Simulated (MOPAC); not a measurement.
# SnH$_{2}$ClO$_{2}$F: frequency calculation (part 1 of 2)

The run: frequency calculation of SnH$_{2}$ClO$_{2}$F. Method and program: PM6-DH+, closed shell, dispersion DH+ (MOPAC 23.2.5).

The geometry was optimised with PM6-DH+.

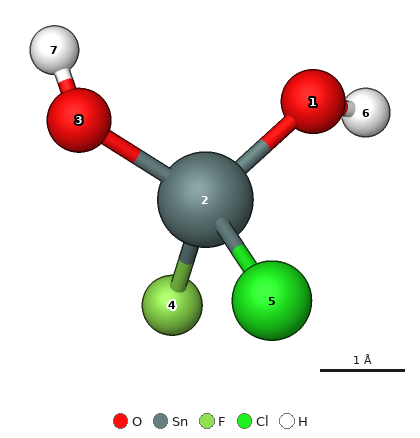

*The input geometry (ball-and-stick view, seen at a tilt; atoms are numbered from 1 in the order of the input). Sticks mark near contacts.*

Bond lengths as drawn: Cl–Sn 2.30 Å, F–Sn 1.96 Å, H–O 0.92 to 0.93 Å and O–Sn 1.86 to 1.89 Å.

### Input file (run.mop)
```
PM6-DH+ SINGLET FORCE THERMO(298,398,100) AUX(PRECISION=6) T=10M THREADS=1
ClFH2O2Sn, PM6-DH+

O     -1.204912 1     0.308931 1     0.994885 1
Sn     0.112786 1     0.122789 1    -0.343174 1
O      1.670647 1    -0.567885 1     0.401684 1
F     -0.643889 1    -1.115176 1    -1.667526 1
Cl     0.543601 1     2.107324 1    -1.423758 1
H     -2.124336 1     0.218849 1     0.943202 1
H      1.828015 1    -1.012365 1     1.195765 1
```

Machine: 1 thread of Intel Xeon (Granite Rapids), 192 GiB of memory available, shared host.

Command:
```bash
mopac run.mop
```

### The program's output
```
MOPAC v23.2.5
PM6-DH+ CALCULATION RESULTS

 *  PM6-DH+    - CORRECT DISPERSION AND HYDROGEN BOND TERMS USING PM6-DH+
 *  SINGLET    - SPIN STATE DEFINED AS A SINGLET
 *  FORCE      - FORCE CALCULATION SPECIFIED
 *  THREADS=1  - MULTI-THREADING NOT USED
 *  AUX        - OUTPUT AUXILIARY INFORMATION
 *  THERMO     - THERMODYNAMIC QUANTITIES TO BE CALCULATED
PM6-DH+ SINGLET FORCE THERMO(298,398,100) AUX(PRECISION=6) T=10M THREADS=1
 ClFH2O2Sn, PM6-DH+

   ATOM   CHEMICAL          X               Y               Z
  NUMBER   SYMBOL      (ANGSTROMS)     (ANGSTROMS)     (ANGSTROMS)

     1       O         -1.20491200  *   0.30893100  *   0.99488500  *
     2      Sn          0.11278600  *   0.12278900  *  -0.34317400  *
     3       O          1.67064700  *  -0.56788500  *   0.40168400  *
     4       F         -0.64388900  *  -1.11517600  *  -1.66752600  *
     5      Cl          0.54360100  *   2.10732400  *  -1.42375800  *
     6       H         -2.12433600  *   0.21884900  *   0.94320200  *
     7       H          1.82801500  *  -1.01236500  *   1.19576500  *

          CARTESIAN COORDINATES

    NO.       ATOM           X           Y           Z

     1         O         -1.2049      0.3089      0.9949
     2        Sn          0.1128      0.1228     -0.3432
     3         O          1.6706     -0.5679      0.4017
     4         F         -0.6439     -1.1152     -1.6675
     5        Cl          0.5436      2.1073     -1.4238
     6         H         -2.1243      0.2188      0.9432
     7         H          1.8280     -1.0124      1.1958

 "Third-Generation Hydrogen-Bonding Corrections for Semiempirical QM Methods and Force Fields"

           Empirical Formula: H2 O2 Sn F Cl  =     7 atoms

      MOLECULAR POINT GROUP   :   C1

 SINGLET STATE CALCULATION

      RHF CALCULATION, NO. OF DOUBLY OCCUPIED LEVELS = 16

          *********************************************
          *                                           *
          *                 WARNING                   *
          *                                           *
          *********************************************

          Dispersion parameters missing for Tin

          *********************************************
          *                                           *
          *              END OF WARNING               *
          *                                           *
          *********************************************

          HEAT OF FORMATION =    -184.122901 KCALS/MOLE

          CARTESIAN COORDINATE DERIVATIVES

   NUMBER  ATOM         X            Y            Z

     1       O      0.001571     0.005783     0.003005
     2      Sn     -0.001230    -0.020649     0.011708
     3       O     -0.009236     0.001670    -0.009883
     4       F      0.000989     0.020439    -0.024619
     5      Cl      0.001020    -0.009313     0.007038
     6       H     -0.000800    -0.003123    -0.006347
     7       H      0.007697     0.005207     0.019113

 DIPOLE           X         Y         Z       TOTAL
 POINT-CHG.    -1.863     1.247     0.179     2.249
 HYBRID        -0.301     0.111     0.234     0.398
 SUM           -2.165     1.358     0.414     2.589

          GRADIENT NORM =   0.04960

          MOLECULAR WEIGHT =  207.16

          ROTATIONAL CONSTANTS IN CM(-1)

          A =    0.09675088   B =    0.05946627   C =    0.05726093

           PRINCIPAL MOMENTS OF INERTIA IN UNITS OF 10**(-40)*GRAM-CM**2

          A =      289.3281   B =      470.7332   C =      488.8630

          ORIENTATION OF MOLECULE IN FORCE CALCULATION

    NO.       ATOM         X         Y         Z

     1          O      -1.9768    0.1420    0.1508
     2         Sn      -0.0897    0.1420    0.1508
     3          O       0.5381    1.8926    0.1508
     4          F       0.4431   -0.7975    1.7917
     5         Cl       0.7816   -1.0298   -1.6267
     6          H      -2.5733   -0.4488    0.5399
     7          H       0.1288    2.6926    0.3636

    FIRST DERIVATIVES WILL BE USED IN THE CALCULATION OF SECOND DERIVATIVES

          ESTIMATED TIME TO COMPLETE CALCULATION =        0.00 SECONDS

    FOR POINT-GROUP C1   THERE ARE   1 UNIQUE SYMMETRY FUNCTIONS.

 STEP:   1 TIME =     0.00 SECS, INTEGRAL =      0.00 TIME LEFT:    600.00
 STEP:   2 TIME =     0.00 SECS, INTEGRAL =      0.01 TIME LEFT:    599.99
 STEP:   3 TIME =     0.00 SECS, INTEGRAL =      0.01 TIME LEFT:    599.99
 STEP:   4 TIME =     0.00 SECS, INTEGRAL =      0.02 TIME LEFT:    599.98
 STEP:   5 TIME =     0.00 SECS, INTEGRAL =      0.02 TIME LEFT:    599.98
 STEP:   6 TIME =     0.00 SECS, INTEGRAL =      0.02 TIME LEFT:    599.98
 STEP:   7 TIME =     0.00 SECS, INTEGRAL =      0.02 TIME LEFT:    599.98
 STEP:   8 TIME =     0.01 SECS, INTEGRAL =      0.03 TIME LEFT:    599.97
 STEP:   9 TIME =     0.01 SECS, INTEGRAL =      0.04 TIME LEFT:    599.96
 STEP:  10 TIME =     0.00 SECS, INTEGRAL =      0.04 TIME LEFT:    599.96
 STEP:  11 TIME =     0.01 SECS, INTEGRAL =      0.05 TIME LEFT:    599.95
 STEP:  12 TIME =     0.00 SECS, INTEGRAL =      0.05 TIME LEFT:    599.95
 STEP:  13 TIME =     0.01 SECS, INTEGRAL =      0.06 TIME LEFT:    599.94
 STEP:  14 TIME =     0.00 SECS, INTEGRAL =      0.07 TIME LEFT:    599.93
 STEP:  15 TIME =     0.00 SECS, INTEGRAL =      0.07 TIME LEFT:    599.93
 STEP:  16 TIME =     0.01 SECS, INTEGRAL =      0.08 TIME LEFT:    599.92
 STEP:  17 TIME =     0.01 SECS, INTEGRAL =      0.09 TIME LEFT:    599.91
 STEP:  18 TIME =     0.00 SECS, INTEGRAL =      0.09 TIME LEFT:    599.91
 STEP:  19 TIME =     0.00 SECS, INTEGRAL =      0.09 TIME LEFT:    599.91
 STEP:  20 TIME =     0.01 SECS, INTEGRAL =      0.10 TIME LEFT:    599.90
 STEP:  21 TIME =     0.00 SECS, INTEGRAL =      0.11 TIME LEFT:    599.89

(To convert to Hartree/Bohr^2, multiply by (10^(-21) x N x a0^2)/(4.184 x 627.51) =  0.0642)

           FORCE MATRIX IN MILLIDYNES/ANGSTROM

                  O  1      Sn  2       O  3       F  4      Cl  5       H  6
 ------------------------------------------------------------------------------
     O    1   3.731831
    Sn    2   1.077671   6.005132
     O    3   0.200861   1.150135   3.748557
     F    4   0.133729   3.399826   0.130952   3.525830
    Cl    5   0.116119   1.989187   0.115795   0.080597   2.139827
     H    6   2.799456   0.681962   0.026464   0.044471   0.038032   3.216049
     H    7   0.063759   0.733488   2.758765   0.033857   0.025976   0.013816

                  H  7
 ------------------
     H    7   3.200805

          HEAT OF FORMATION =    -184.122901 KCALS/MOLE

          ZERO POINT ENERGY      12.346 KCAL/MOL

           NORMAL COORDINATE ANALYSIS (Total motion = 1 Angstrom)

   Root No.       1         2         3         4         5         6         7         8

                 1 A       2 A       3 A       4 A       5 A       6 A       7 A       8 A

                  84.2      94.6     111.9     138.4     149.8     172.4     219.4     227.2

           1   -0.0064   -0.0174   -0.0223   -0.0299   -0.0021   -0.0310   -0.0043    0.0425
           2   -0.0523    0.0609   -0.0137    0.0362    0.1141   -0.0747   -0.0110   -0.0511
           3    0.0460    0.0938    0.0727   -0.0552   -0.0127   -0.0364    0.0810   -0.0700
           4   -0.0018   -0.0108   -0.0152   -0.0307   -0.0104   -0.0044   -0.0162   -0.0202
           5   -0.0139   -0.0059    0.0186   -0.0042   -0.0325    0.0155   -0.0086   -0.0124
           6   -0.0042   -0.0033   -0.0229    0.0178   -0.0146   -0.0077   -0.0116    0.0096
           7    0.0643   -0.0028    0.0148    0.0599   -0.0355    0.0475    0.1060    0.1040
           8   -0.0637    0.0012   -0.0166   -0.0967    0.0097   -0.0394    0.0587    0.1278
           9   -0.0526   -0.0699    0.0327   -0.0532    0.0958    0.0840    0.0552   -0.0605
          10   -0.0735   -0.0184    0.0271    0.1119    0.0684    0.0203   -0.0088    0.0322
          11    0.0831   -0.0610   -0.0181    0.0139    0.0891    0.0115    0.0386   -0.0268
          12    0.0786   -0.0329   -0.0536   -0.0200    0.0299   -0.0195    0.0074   -0.0144
          13    0.0103    0.0575    0.0317    0.0237    0.0209   -0.0063    0.0191   -0.0101
          14    0.0547    0.0185   -0.0348    0.0360   -0.0030   -0.0115   -0.0063    0.0153
          15   -0.0384    0.0168    0.0412    0.0127   -0.0148    0.0123   -0.0120    0.0211
          16    0.0341   -0.0027    0.0306   -0.0659   -0.0768    0.0448    0.0029   -0.0534
          17    0.0316    0.1901   -0.1023   -0.0810    0.3294    0.1192   -0.2583    0.2411
          18    0.2431    0.3217    0.0301   -0.2927    0.1859    0.3986   -0.2848    0.1929
          19    0.2782   -0.0794    0.2484    0.2563   -0.1299    0.0511   -0.2193   -0.1447
          20   -0.0425    0.0225   -0.0466    0.0034   -0.0466    0.0509    0.0097   -0.0322
          21    0.2238   -0.2843    0.5592   -0.1484    0.1682   -0.3142   -0.2260    0.2799

   Root No.       9        10        11        12        13        14        15

                 9 A      10 A      11 A      12 A      13 A      14 A      15 A

                 273.7     363.7     602.4     714.5     732.7    2371.3    2380.2

           1    0.2685    0.0088    0.0090   -0.0039    0.0773   -0.0121   -0.0277
           2   -0.0402    0.0144    0.0111    0.0048    0.0595   -0.0088   -0.0195
           3    0.0447    0.0225   -0.0041    0.0042   -0.0391    0.0058    0.0129
           4   -0.0296    0.0427   -0.0283   -0.0005   -0.0148   -0.0001   -0.0006
           5    0.0098   -0.0540    0.0412   -0.0190   -0.0052   -0.0009   -0.0000
           6   -0.0073   -0.0806   -0.0815   -0.0015    0.0041   -0.0000    0.0003
           7   -0.0298   -0.0023    0.0004   -0.0303   -0.0041    0.0103   -0.0045
           8   -0.0609   -0.0394    0.0193    0.1128    0.0016   -0.0334    0.0157
           9    0.0291    0.0173    0.0086    0.0220   -0.0005   -0.0068    0.0031
          10   -0.0155   -0.0151    0.1658   -0.0034   -0.0002    0.0000    0.0002
          11    0.0077    0.0287   -0.2871    0.0017    0.0065    0.0001   -0.0003
          12   -0.0126   -0.0259    0.5020   -0.0034   -0.0079   -0.0001    0.0004
          13    0.0002   -0.1356   -0.0025   -0.0011   -0.0009   -0.0000    0.0001
          14   -0.0015    0.1826    0.0027   -0.0008    0.0006    0.0000   -0.0001
          15    0.0074    0.2740    0.0042    0.0010   -0.0005    0.0000   -0.0002
          16   -0.1344    0.0532    0.0840   -0.0084    0.6238    0.2286    0.4897
          17    0.3338   -0.1544   -0.0935   -0.0076   -0.4957    0.1631    0.3518
          18   -0.1864   -0.1610    0.0113   -0.0249    0.3136   -0.1064   -0.2320
          19    0.1118   -0.1302    0.0683    0.7075   -0.0046   -0.1930    0.0880
          20    0.0241   -0.0580    0.0694    0.3719   -0.0034    0.6048   -0.2804
          21   -0.1453   -0.1343   -0.0933   -0.1851    0.0029    0.1254   -0.0580

           MASS-WEIGHTED COORDINATE ANALYSIS (NORMAL COORDINATES)

   Root No.       1         2         3         4         5         6         7         8

                 1 A       2 A       3 A       4 A       5 A       6 A       7 A       8 A

                  84.2      94.6     111.9     138.4     149.8     172.4     219.4     227.2

           1   -0.0257   -0.0794   -0.0962   -0.1199   -0.0082   -0.1543   -0.0199    0.1714
           2   -0.2108    0.2778   -0.0592    0.1454    0.4516   -0.3712   -0.0512   -0.2060
           3    0.1856    0.4278    0.3140   -0.2213   -0.0502   -0.1807    0.3750   -0.2820
           4   -0.0193   -0.1345   -0.1786   -0.3351   -0.1117   -0.0597   -0.2040   -0.2218
           5   -0.1527   -0.0738    0.2194   -0.0455   -0.3501    0.2103   -0.1084   -0.1361
           6   -0.0461   -0.0408   -0.2700    0.1941   -0.1570   -0.1040   -0.1465    0.1052
           7    0.2591   -0.0128    0.0640    0.2402   -0.1407    0.2360    0.4910    0.4192
           8   -0.2569    0.0054   -0.0716   -0.3879    0.0385   -0.1960    0.2718    0.5152
           9   -0.2122   -0.3187    0.1413   -0.2133    0.3792    0.4173    0.2557   -0.2440
          10   -0.3231   -0.0913    0.1276    0.4893    0.2952    0.1100   -0.0443    0.1415
          11    0.3651   -0.3031   -0.0852    0.0607    0.3846    0.0625    0.1948   -0.1175
          12    0.3454   -0.1637   -0.2524   -0.0873    0.1289   -0.1054    0.0375   -0.0632
          13    0.0617    0.3907    0.2039    0.1419    0.1229   -0.0463    0.1317   -0.0606
          14    0.3282    0.1257   -0.2240    0.2150   -0.0176   -0.0853   -0.0436    0.0917
          15   -0.2303    0.1139    0.2651    0.0757   -0.0873    0.0908   -0.0830    0.1264
          16    0.0345   -0.0031    0.0332   -0.0664   -0.0763    0.0559    0.0034   -0.0540
          17    0.0320    0.2176   -0.1109   -0.0816    0.3274    0.1487   -0.3002    0.2439
          18    0.2460    0.3684    0.0327   -0.2949    0.1848    0.4972   -0.3310    0.1951
          19    0.2814   -0.0909    0.2694    0.2581   -0.1291    0.0638   -0.2549   -0.1464
          20   -0.0430    0.0258   -0.0505    0.0035   -0.0463    0.0635    0.0112   -0.0326
          21    0.2265   -0.3255    0.6063   -0.1494    0.1671   -0.3919   -0.2626    0.2832

   Root No.       9        10        11        12        13        14        15

                 9 A      10 A      11 A      12 A      13 A      14 A      15 A

                 273.7     363.7     602.4     714.5     732.7    2371.3    2380.2
```

The MOPAC run behind this (7 atoms in its input) needed 0.14 s of wall time on one thread of Intel Xeon 6975P-C (Granite Rapids). The machine was shared, so the time is rough.
